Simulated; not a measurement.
Geometry relaxation, with input and output: C16H7N2 (part 1 of 5)

The run: geometry relaxation of C16H7N2 (slab, 25 atoms in the cell). Method and program: DFT LDA, scalar-relativistic, plane waves, PAW, PAW set soft_1, spin-polarised.

The input holds or restrains some coordinates. It belongs to a series of runs on one base structure; here: end point A relaxed.

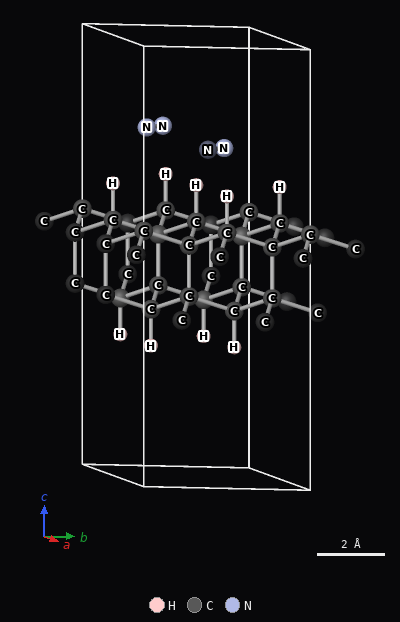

Figure 1. The structure as given in the input (ball-and-stick view of the cell of the calculation, with the vacuum cut short, seen slightly off an axis; neighbours outside the cell are drawn fainter). An atom can appear more than once, as a periodic image.

## Input file
```yaml
crystal:
  lattice:
    - [5.048742, 0.0, 0.0]
    - [2.524371, 4.372339, 0.0]
    - [0.0, 0.0, 17.776426]
  atoms:
    - { symbol: H, position: [0.1666667, 0.1666667, 0.0562543] }
    - { symbol: H, position: [0.6666667, 0.1666667, 0.0562543] }
    - { symbol: H, position: [0.1666667, 0.6666667, 0.0562543] }
    - { symbol: H, position: [0.6666667, 0.6666667, 0.0562543] }
    - { symbol: C, position: [0.1666667, 0.1666667, 0.118134] }
    - { symbol: C, position: [0.6666667, 0.1666667, 0.118134] }
    - { symbol: C, position: [0.1666667, 0.6666667, 0.118134] }
    - { symbol: C, position: [0.6666667, 0.6666667, 0.118134] }
    - { symbol: C, position: [-0.1666667, 0.3333333, 0.147121] }
    - { symbol: C, position: [0.3333333, 0.3333333, 0.147121] }
    - { symbol: C, position: [-0.1666667, 0.8333333, 0.147121] }
    - { symbol: C, position: [0.3333333, 0.8333333, 0.147121] }
    - { symbol: C, position: [-0.1666667, 0.3333333, 0.234082] }
    - { symbol: C, position: [0.3333333, 0.3333333, 0.234082] }
    - { symbol: C, position: [-0.1666667, 0.8333333, 0.234082] }
    - { symbol: C, position: [0.3333333, 0.8333333, 0.234082] }
    - { symbol: C, position: [0.0, 0.0, 0.2630689] }
    - { symbol: C, position: [0.5, 0.0, 0.2630689] }
    - { symbol: C, position: [0.0, 0.5, 0.2630689] }
    - { symbol: C, position: [0.5, 0.5, 0.2630689] }
    - { symbol: H, position: [0.5, 0.0, 0.3249487] }
    - { symbol: H, position: [0.0, 0.5, 0.3249487] }
    - { symbol: H, position: [0.5, 0.5, 0.3249487] }
    - { symbol: "N", position: [-0.0001891, 0.4833242, 0.4070799], spin: 1.0 }
    - { symbol: "N", position: [0.2522881, 0.2932504, 0.4127053] }
magnetization:
  spin_polarized: true
basis:
  ecutwfc: 420.0
kpoints:
  mp_grid: { grid: [3, 3, 1] }
hamiltonian:
  xc: lda
  pseudopotentials: { kind: paw, paw: { folder: soft_1 } }
scf:
  occupations: { method: gaussian, width: 0.05 }
  lower_state_search: "off"
relax:
  f_tol: 0.03
  max_steps: 60
  adjacent_minimum: "off"
  constraints: [{ sites: [0, 1, 2, 3, 4, 5, 6, 7, 8, 9, 10, 11] }]
output:
  write_density: true
  write_potential: true
  elf: true
  volumetric_format: npy
```

Hardware: 2 threads of Arm Neoverse V2, 24 GiB of memory available, shared host.

Launch command:
```bash
dft run input.yaml --threads 2 --pin off --max-ram 5120MiB --backend cpu --events-out ev --progress --plain --runs-dir out
```

## Output
```
Warning: [file] the record states the generating functional pbe (its physics header spells it `PBE`), which answers neither for hamiltonian.xc's functional nor for the lda family's — results may be inconsistent (PPs are generated against a specific XC)
Warning: [file] the record states the generating functional pbe (its physics header spells it `PBE`), which answers neither for hamiltonian.xc's functional nor for the lda family's — results may be inconsistent (PPs are generated against a specific XC)
Warning: [file] the record states the generating functional pbe (its physics header spells it `PBE`), which answers neither for hamiltonian.xc's functional nor for the lda family's — results may be inconsistent (PPs are generated against a specific XC)
Engine: dft, aarch64-unknown-linux-gnu
Pseudopotentials: kind: paw
Pseudopotential: H, paw, valence charge 1, recommended cutoff 420 eV (normal), [file]
Pseudopotential: C, paw, valence charge 4, recommended cutoff 420 eV (normal), [file]
Pseudopotential: N, paw, valence charge 5, recommended cutoff 420 eV (normal), [file]
Functional definition: SPW92
  exchange = slater_x
  correlation = pw_c
Crystal: 25 atoms, lattice volume = 392.411 Å³
Basis set: ecut = 420 eV, 7721 PW (Γ)
Bands: 66, of which v1, the nominal top of the filled ones, is band 41 counted from 1 (40 counted from 0)
Symmetry: 1 space group operations
Space group: P1 (ITA 1), of the structure as read, at distance tolerance 7.3e-5 Å
Magnetic group: BNS 1.1 (UNI 1), of the structure as read, at distance tolerance 7.3e-5 Å
k-points: 5 of 9 (time reversal used)
Non-local potential: H, projectors of the file, l = 0: 2, l = 1: 1
Non-local potential: C, projectors of the file, l = 0: 2, l = 1: 2, l = 2: 1
Non-local potential: N, projectors of the file, l = 0: 2, l = 1: 2, l = 2: 1
PAW form: soft (Blöchl's): semilocal exchange-correlation on the pseudo side does not see the compensation charge
PAW frozen core: C, regenerated for the run's functional, and the local potential with it (the file was generated under x = pbe(κ = 0.804, μ = 0.2195149727645171), c = pbe(β = 0.06672455060314922))
PAW frozen core: N, regenerated for the run's functional, and the local potential with it (the file was generated under x = pbe(κ = 0.804, μ = 0.2195149727645171), c = pbe(β = 0.06672455060314922))
PAW one-centre angular grid: H, 110 points (default); XC on 64 Gauss nodes
PAW one-centre angular grid: C, 110 points (default); XC on 64 Gauss nodes
PAW one-centre angular grid: N, 110 points (default); XC on 64 Gauss nodes
Initial density: superposition of atomic densities (neutral atoms: chi_scale 0, normalization atom)
Starting moments: Σ|m| = 1 μB on 1 of 25 sites
Initial wavefunctions: pseudopotential atomic-orbital guess
Functional: x = slater, c = lda
SCF iter   1: F=—  HF=-4752.672623 eV  |F-HF|=—  |Δ(HF+E_count)|=         —  Δρ=4.48e-2 (↑4.29e-2 ↓4.48e-2)  dr2=2.83e1  dr2_m=4.07e-1  M=0.067 μB ∫|m|=0.358 μB  β_m=0.30  ethr=3.10e-3  ⟨swp⟩=7.5  Hψ=3443  notcnv=0  defer=113
preconditioner: auto → LDOS  [metal: Δε(μ)=0.042 eV  Ē_g=16.583 eV  σ=0.050 eV  W_gap=0.39  n_scr=64 (ndim 8)  ℏωp=16.9 eV  f_vac=0.531  D(μ)=18.31/eV (n_scr^D=178)]
spin=Collinear: LDOS preconditioning applied to the charge; magnetization (m = ρ↑ − ρ↓) channel mixes plain (no charge-response kernel on spin).
SCF iter   2: F=—  HF=-4747.000553 eV  |F-HF|=—  |Δ(HF+E_count)|=    5.67e0  Δρ=2.98e-2 (↑2.94e-2 ↓2.98e-2)  dr2=1.42e1  dr2_m=2.45e-1  M=0.258 μB ∫|m|=0.488 μB  β_m=0.30  ethr=3.10e-3  ⟨swp⟩=3.0  Hψ=1178  notcnv=0  defer=204
SCF iter   3: F=—  HF=-4742.554529 eV  |F-HF|=—  |Δ(HF+E_count)|=    4.45e0  Δρ=1.30e-2 (↑1.30e-2 ↓1.20e-2)  dr2=2.72e0  dr2_m=2.30e-1  M=0.652 μB ∫|m|=0.828 μB  β_m=0.30  ethr=3.10e-3  ⟨swp⟩=4.4  Hψ=1600  notcnv=0  defer=208
SCF iter   4: F=—  HF=-4742.234084 eV  |F-HF|=—  |Δ(HF+E_count)|=   3.20e-1  Δρ=1.06e-2 (↑9.67e-3 ↓1.06e-2)  dr2=1.18e0  dr2_m=2.40e-1  M=0.966 μB ∫|m|=1.109 μB  β_m=0.30  ethr=3.10e-3  ⟨swp⟩=3.1  Hψ=816  notcnv=0  defer=207
SCF iter   5: F=—  HF=-4742.168487 eV  |F-HF|=—  |Δ(HF+E_count)|=   6.56e-2  Δρ=8.46e-3 (↑5.30e-3 ↓8.46e-3)  dr2=3.77e-1  dr2_m=1.35e-1  M=1.000 μB ∫|m|=1.119 μB  β_m=0.30  ethr=1.46e-3  ⟨swp⟩=3.6  Hψ=810  notcnv=0  defer=197
SCF iter   6: F=—  HF=-4742.177135 eV  |F-HF|=—  |Δ(HF+E_count)|=   8.65e-3  Δρ=5.92e-3 (↑3.86e-3 ↓5.92e-3)  dr2=1.12e-1  dr2_m=7.24e-2  M=1.000 μB ∫|m|=1.101 μB  β_m=0.30  ethr=4.66e-4  ⟨swp⟩=2.5  Hψ=805  notcnv=0  defer=202
SCF iter   7: F=—  HF=-4742.191400 eV  |F-HF|=—  |Δ(HF+E_count)|=   1.43e-2  Δρ=4.27e-3 (↑2.75e-3 ↓4.27e-3)  dr2=2.37e-2  dr2_m=4.14e-2  M=1.000 μB ∫|m|=1.092 μB  β_m=0.30  ethr=1.38e-4  ⟨swp⟩=2.8  Hψ=843  notcnv=0  defer=205
Mixer restart at iter 7: flushing history
spin-set hold released at iteration 7 (site moments contracting): the magnetisation degrees of freedom join the quasi-Newton model from the next iteration; the mixer history was flushed
SCF iter   8: F=—  HF=-4742.207259 eV  |F-HF|=—  |Δ(HF+E_count)|=   1.59e-2  Δρ=2.90e-3 (↑2.48e-3 ↓2.90e-3)  dr2=8.60e-3  dr2_m=2.42e-2  M=1.000 μB ∫|m|=1.083 μB  β_m=0.56  ethr=2.93e-5  ⟨swp⟩=1.8  Hψ=822  notcnv=0  defer=205
SCF iter   9: F=—  HF=-4742.237924 eV  |F-HF|=—  |Δ(HF+E_count)|=   3.07e-2  Δρ=2.59e-3 (↑1.42e-3 ↓2.59e-3)  dr2=5.68e-2  dr2_m=4.26e-3  M=1.000 μB ∫|m|=1.066 μB  β_m=0.45  ethr=1.06e-5  ⟨swp⟩=2.7  Hψ=976  notcnv=0  defer=205
SCF iter  10: F=—  HF=-4742.232017 eV  |F-HF|=—  |Δ(HF+E_count)|=   5.91e-3  Δρ=4.02e-4 (↑4.02e-4 ↓3.97e-4)  dr2=1.02e-3  dr2_m=4.71e-4  M=1.000 μB ∫|m|=1.056 μB  β_m=0.42  ethr=1.06e-5  ⟨swp⟩=2.1  Hψ=1097  notcnv=0  defer=205
SCF iter  11: F=—  HF=-4742.231998 eV  |F-HF|=—  |Δ(HF+E_count)|=   1.92e-5  Δρ=2.60e-4 (↑2.60e-4 ↓2.51e-4)  dr2=1.24e-4  dr2_m=2.14e-4  M=1.000 μB ∫|m|=1.053 μB  β_m=0.55  ethr=1.25e-6  ⟨swp⟩=2.5  Hψ=888  notcnv=0  defer=205
SCF iter  12: F=—  HF=-4742.232176 eV  |F-HF|=—  |Δ(HF+E_count)|=   1.78e-4  Δρ=1.49e-4 (↑1.31e-4 ↓1.49e-4)  dr2=1.85e-4  dr2_m=5.94e-5  M=1.000 μB ∫|m|=1.050 μB  β_m=0.51  ethr=1.53e-7  ⟨swp⟩=3.0  Hψ=963  notcnv=0  defer=205
iter 13 did not close the SCF: its close was put off for the exchange–correlation potential of the local minority spin (scf_convergence_deferred on its scf_iter line)
SCF iter  13: F=-4742.232183 eV  HF=-4742.232184 eV  |F-HF|=1.34e-6  |Δ(HF+E_count)|=   7.83e-6  Δρ=4.86e-5 (↑4.44e-5 ↓4.86e-5)  dr2=7.44e-6  dr2_m=6.67e-6  M=1.000 μB ∫|m|=1.049 μB  β_m=0.58  ethr=2.78e-8  ⟨swp⟩=9.9  Hψ=4881  notcnv=0
iter 14 did not close the SCF: its close was put off for a magnetic moment that had not settled (scf_convergence_deferred on its scf_iter line)
SCF iter  14: F=-4742.232185 eV  HF=-4742.232188 eV  |F-HF|=3.23e-6  |Δ(HF+E_count)|=   4.27e-6  Δρ=2.35e-5 (↑2.07e-5 ↓2.35e-5)  dr2=4.63e-6  dr2_m=1.43e-6  M=1.000 μB ∫|m|=1.049 μB  β_m=0.56  ethr=9.18e-9  ⟨swp⟩=8.7  Hψ=4364  notcnv=0
iter 15 did not close the SCF: its close was put off for a magnetic moment that had not settled (scf_convergence_deferred on its scf_iter line)
SCF iter  15: F=-4742.232188 eV  HF=-4742.232188 eV  |F-HF|=4.90e-7  |Δ(HF+E_count)|=   1.84e-8  Δρ=1.15e-5 (↑1.15e-5 ↓1.03e-5)  dr2=8.84e-7  dr2_m=3.32e-7  M=1.000 μB ∫|m|=1.049 μB  β_m=0.55  ethr=5.71e-9  ⟨swp⟩=8.0  Hψ=4233  notcnv=0
SCF iter  16: F=-4742.232188 eV  HF=-4742.232188 eV  |F-HF|=1.08e-7  |Δ(HF+E_count)|=   1.36e-7  Δρ=5.56e-6 (↑5.35e-6 ↓5.56e-6)  dr2=1.98e-7  dr2_m=8.17e-8  M=1.000 μB ∫|m|=1.049 μB  ethr=1.09e-9  ⟨swp⟩=7.9  Hψ=4082  notcnv=0
SCF 1 converged in 16 iterations: F = -4742.232188 eV  dr2 = 1.98e-7
  greatest PAW one-centre occupation: 0.850 electrons in one spin orbital (limit 2), on the N atom at site 23 (counted from 0), in its partial waves of l = 0
relax step   1: F+E_penalty+E_count = -4742.23218837 eV  Δ(F+E_penalty+E_count) = +0.000e0 eV  max|allowed force component| = 4.836e0 eV/Å  Δτ_max = 0.0000 Å  (16 SCF iters, dr2 threshold 2.25e-5 eV, accepted)
Initial density: handed on by an earlier stage of this run
Starting moments: Σ|m| = 1 μB on 1 of 25 sites; this step starts from the density that it was given
[...]
Initial wavefunctions: those handed on with the density
preconditioner: auto → Resta (q_TF=auto, 2.097 Å⁻¹)  ε∞=2.2  [insulator: Δε(μ)=1.036 eV  Ē_g=15.206 eV  σ=0.050 eV  W_gap=1.00  n_scr=64 (ndim 8)  ℏωp=16.9 eV  f_vac=0.555  D(μ)=0.00/eV (n_scr^D=0)  ε∞_Penn≈2.2  vacuum switching on, ρ_ref=1.7e-2 e/Å³]
spin=Collinear: Resta preconditioning applied to the charge; magnetization (m = ρ↑ − ρ↓) channel mixes plain (no charge-response kernel on spin).
  greatest PAW one-centre occupation: 0.853 electrons in one spin orbital (limit 2), on the N atom at site 23 (counted from 0), in its partial waves of l = 0
relax step   2: F+E_penalty+E_count = -4743.21092674 eV  Δ(F+E_penalty+E_count) = -9.787e-1 eV  max|allowed force component| = 1.429e0 eV/Å  Δτ_max = 0.1949 Å  (7 SCF iters, dr2 threshold 1.00e-4 eV, accepted)
preconditioner: auto → Resta (q_TF=auto, 2.097 Å⁻¹)  ε∞=2.2  [insulator: Δε(μ)=0.815 eV  Ē_g=15.182 eV  σ=0.050 eV  W_gap=1.00  n_scr=64 (ndim 8)  ℏωp=16.9 eV  f_vac=0.551  D(μ)=0.00/eV (n_scr^D=0)  ε∞_Penn≈2.2  vacuum switching on, ρ_ref=1.7e-2 e/Å³]
spin=Collinear: Resta preconditioning applied to the charge; magnetization (m = ρ↑ − ρ↓) channel mixes plain (no charge-response kernel on spin).
  greatest PAW one-centre occupation: 0.854 electrons in one spin orbital (limit 2), on the N atom at site 23 (counted from 0), in its partial waves of l = 0
relax step   3: F+E_penalty+E_count = -4743.50028583 eV  Δ(F+E_penalty+E_count) = -2.894e-1 eV  max|allowed force component| = 6.420e-1 eV/Å  Δτ_max = 0.1974 Å  (7 SCF iters, dr2 threshold 1.00e-4 eV, accepted)
preconditioner: auto → Resta (q_TF=auto, 2.097 Å⁻¹)  ε∞=2.2  [insulator: Δε(μ)=0.753 eV  Ē_g=15.124 eV  σ=0.050 eV  W_gap=1.00  n_scr=64 (ndim 8)  ℏωp=16.9 eV  f_vac=0.547  D(μ)=0.00/eV (n_scr^D=0)  ε∞_Penn≈2.2  vacuum switching on, ρ_ref=1.7e-2 e/Å³]
spin=Collinear: Resta preconditioning applied to the charge; magnetization (m = ρ↑ − ρ↓) channel mixes plain (no charge-response kernel on spin).
relax step   4: F+E_penalty+E_count = -4743.62861394 eV  Δ(F+E_penalty+E_count) = -1.283e-1 eV  max|allowed force component| = 2.484e-1 eV/Å  Δτ_max = 0.1969 Å  (7 SCF iters, dr2 threshold 3.60e-5 eV, accepted)
preconditioner: auto → Resta (q_TF=auto, 2.097 Å⁻¹)  ε∞=2.2  [insulator: Δε(μ)=0.738 eV  Ē_g=15.097 eV  σ=0.050 eV  W_gap=1.00  n_scr=64 (ndim 8)  ℏωp=16.9 eV  f_vac=0.544  D(μ)=0.00/eV (n_scr^D=0)  ε∞_Penn≈2.2  vacuum switching on, ρ_ref=1.7e-2 e/Å³]
spin=Collinear: Resta preconditioning applied to the charge; magnetization (m = ρ↑ − ρ↓) channel mixes plain (no charge-response kernel on spin).
relax step   5: F+E_penalty+E_count = -4743.67881225 eV  Δ(F+E_penalty+E_count) = -5.020e-2 eV  max|allowed force component| = 1.896e-1 eV/Å  Δτ_max = 0.1939 Å  (8 SCF iters, dr2 threshold 9.24e-6 eV, accepted)
preconditioner: auto → Resta (q_TF=auto, 2.097 Å⁻¹)  ε∞=2.3  [insulator: Δε(μ)=0.737 eV  Ē_g=15.082 eV  σ=0.050 eV  W_gap=1.00  n_scr=64 (ndim 8)  ℏωp=16.9 eV  f_vac=0.541  D(μ)=0.00/eV (n_scr^D=0)  ε∞_Penn≈2.3  vacuum switching on, ρ_ref=1.6e-2 e/Å³]
spin=Collinear: Resta preconditioning applied to the charge; magnetization (m = ρ↑ − ρ↓) channel mixes plain (no charge-response kernel on spin).
relax step   6: F+E_penalty+E_count = -4743.70182616 eV  Δ(F+E_penalty+E_count) = -2.301e-2 eV  max|allowed force component| = 5.983e-2 eV/Å  Δτ_max = 0.2000 Å  (8 SCF iters, dr2 threshold 5.38e-6 eV, accepted)
preconditioner: auto → Resta (q_TF=auto, 2.097 Å⁻¹)  ε∞=2.3  [insulator: Δε(μ)=0.740 eV  Ē_g=15.070 eV  σ=0.050 eV  W_gap=1.00  n_scr=64 (ndim 8)  ℏωp=16.9 eV  f_vac=0.540  D(μ)=0.00/eV (n_scr^D=0)  ε∞_Penn≈2.3  vacuum switching on, ρ_ref=1.6e-2 e/Å³]
spin=Collinear: Resta preconditioning applied to the charge; magnetization (m = ρ↑ − ρ↓) channel mixes plain (no charge-response kernel on spin).
relax step   7: F+E_penalty+E_count = -4743.70594960 eV  Δ(F+E_penalty+E_count) = -4.123e-3 eV  max|allowed force component| = 2.936e-2 eV/Å  Δτ_max = 0.1536 Å  (9 SCF iters, accepted)
preconditioner: auto → Resta (q_TF=auto, 2.097 Å⁻¹)  ε∞=2.3  [insulator: Δε(μ)=0.740 eV  Ē_g=15.073 eV  σ=0.050 eV  W_gap=1.00  n_scr=64 (ndim 8)  ℏωp=16.9 eV  f_vac=0.540  D(μ)=0.00/eV (n_scr^D=0)  ε∞_Penn≈2.3  vacuum switching on, ρ_ref=1.6e-2 e/Å³]
spin=Collinear: Resta preconditioning applied to the charge; magnetization (m = ρ↑ − ρ↓) channel mixes plain (no charge-response kernel on spin).
relax step   8: F+E_penalty+E_count = -4743.70620923 eV  Δ(F+E_penalty+E_count) = -2.596e-4 eV  max|allowed force component| = 1.016e-1 eV/Å  Δτ_max = 0.0387 Å  (9 SCF iters, accepted)
preconditioner: auto → Resta (q_TF=auto, 2.097 Å⁻¹)  ε∞=2.3  [insulator: Δε(μ)=0.740 eV  Ē_g=15.076 eV  σ=0.050 eV  W_gap=1.00  n_scr=64 (ndim 8)  ℏωp=16.9 eV  f_vac=0.540  D(μ)=0.00/eV (n_scr^D=0)  ε∞_Penn≈2.3  vacuum switching on, ρ_ref=1.6e-2 e/Å³]
spin=Collinear: Resta preconditioning applied to the charge; magnetization (m = ρ↑ − ρ↓) channel mixes plain (no charge-response kernel on spin).
relax step   9: F+E_penalty+E_count = -4743.70651620 eV  Δ(F+E_penalty+E_count) = -3.070e-4 eV  max|allowed force component| = 7.262e-2 eV/Å  Δτ_max = 0.0302 Å  (7 SCF iters, dr2 threshold 2.48e-6 eV, accepted)
preconditioner: auto → Resta (q_TF=auto, 2.097 Å⁻¹)  ε∞=2.3  [insulator: Δε(μ)=0.742 eV  Ē_g=15.088 eV  σ=0.050 eV  W_gap=1.00  n_scr=64 (ndim 8)  ℏωp=16.9 eV  f_vac=0.540  D(μ)=0.00/eV (n_scr^D=0)  ε∞_Penn≈2.3  vacuum switching on, ρ_ref=1.7e-2 e/Å³]
spin=Collinear: Resta preconditioning applied to the charge; magnetization (m = ρ↑ − ρ↓) channel mixes plain (no charge-response kernel on spin).
relax step  10: F+E_penalty+E_count = -4743.70746020 eV  Δ(F+E_penalty+E_count) = -9.440e-4 eV  max|allowed force component| = 1.662e-1 eV/Å  Δτ_max = 0.1956 Å  (8 SCF iters, dr2 threshold 2.70e-6 eV, accepted)
preconditioner: auto → Resta (q_TF=auto, 2.097 Å⁻¹)  ε∞=2.3  [insulator: Δε(μ)=0.742 eV  Ē_g=15.080 eV  σ=0.050 eV  W_gap=1.00  n_scr=64 (ndim 8)  ℏωp=16.9 eV  f_vac=0.540  D(μ)=0.00/eV (n_scr^D=0)  ε∞_Penn≈2.3  vacuum switching on, ρ_ref=1.6e-2 e/Å³]
spin=Collinear: Resta preconditioning applied to the charge; magnetization (m = ρ↑ − ρ↓) channel mixes plain (no charge-response kernel on spin).
relax step  11: F+E_penalty+E_count = -4743.70768406 eV  Δ(F+E_penalty+E_count) = -2.239e-4 eV  max|allowed force component| = 5.051e-2 eV/Å  Δτ_max = 0.0106 Å  (6 SCF iters, dr2 threshold 1.41e-5 eV, accepted)
preconditioner: auto → Resta (q_TF=auto, 2.097 Å⁻¹)  ε∞=2.3  [insulator: Δε(μ)=0.742 eV  Ē_g=15.082 eV  σ=0.050 eV  W_gap=1.00  n_scr=64 (ndim 8)  ℏωp=16.9 eV  f_vac=0.540  D(μ)=0.00/eV (n_scr^D=0)  ε∞_Penn≈2.3  vacuum switching on, ρ_ref=1.6e-2 e/Å³]
spin=Collinear: Resta preconditioning applied to the charge; magnetization (m = ρ↑ − ρ↓) channel mixes plain (no charge-response kernel on spin).
relax step  12: F+E_penalty+E_count = -4743.70775426 eV  Δ(F+E_penalty+E_count) = -7.020e-5 eV  max|allowed force component| = 3.453e-3 eV/Å  Δτ_max = 0.0178 Å  (8 SCF iters, accepted)
preconditioner: auto → Resta (q_TF=auto, 2.097 Å⁻¹)  ε∞=2.3  [insulator: Δε(μ)=0.742 eV  Ē_g=15.084 eV  σ=0.050 eV  W_gap=1.00  n_scr=64 (ndim 8)  ℏωp=16.9 eV  f_vac=0.540  D(μ)=0.00/eV (n_scr^D=0)  ε∞_Penn≈2.3  vacuum switching on, ρ_ref=1.7e-2 e/Å³]
spin=Collinear: Resta preconditioning applied to the charge; magnetization (m = ρ↑ − ρ↓) channel mixes plain (no charge-response kernel on spin).
relax step  13: F+E_penalty+E_count = -4743.70781012 eV  Δ(F+E_penalty+E_count) = -5.587e-5 eV  max|allowed force component| = 2.756e-2 eV/Å  Δτ_max = 0.0473 Å  (9 SCF iters, accepted)
preconditioner: auto → Resta (q_TF=auto, 2.097 Å⁻¹)  ε∞=2.3  [insulator: Δε(μ)=0.741 eV  Ē_g=15.084 eV  σ=0.050 eV  W_gap=1.00  n_scr=64 (ndim 8)  ℏωp=16.9 eV  f_vac=0.540  D(μ)=0.00/eV (n_scr^D=0)  ε∞_Penn≈2.3  vacuum switching on, ρ_ref=1.7e-2 e/Å³]
spin=Collinear: Resta preconditioning applied to the charge; magnetization (m = ρ↑ − ρ↓) channel mixes plain (no charge-response kernel on spin).
```
